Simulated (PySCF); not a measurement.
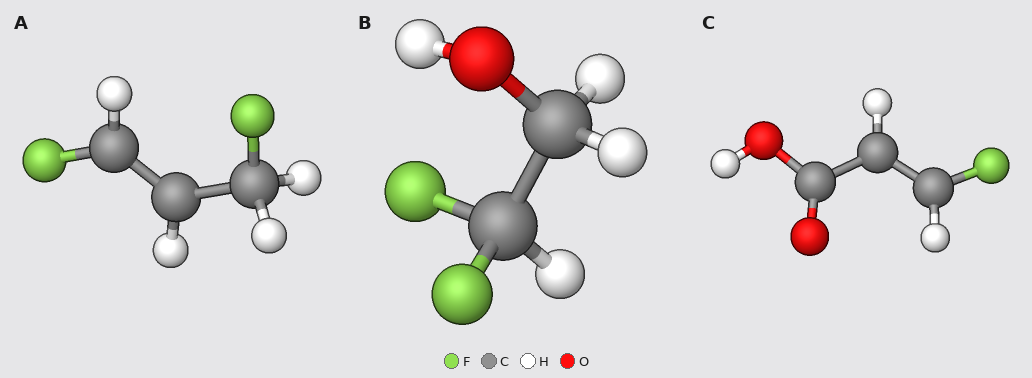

Figure made from data computed with PySCF.

Question: Match each picture to its SMILES.
(1) O=C(O)/C=C/F
(2) F/C=C/CF
(3) OCC(F)F

Answer: A is (2), B is (3), C is (1).

Time and hardware: 3 timed runs behind this (inputs of 9 atoms) took 20 to 33 s of wall time each, on one thread (processor not recorded).
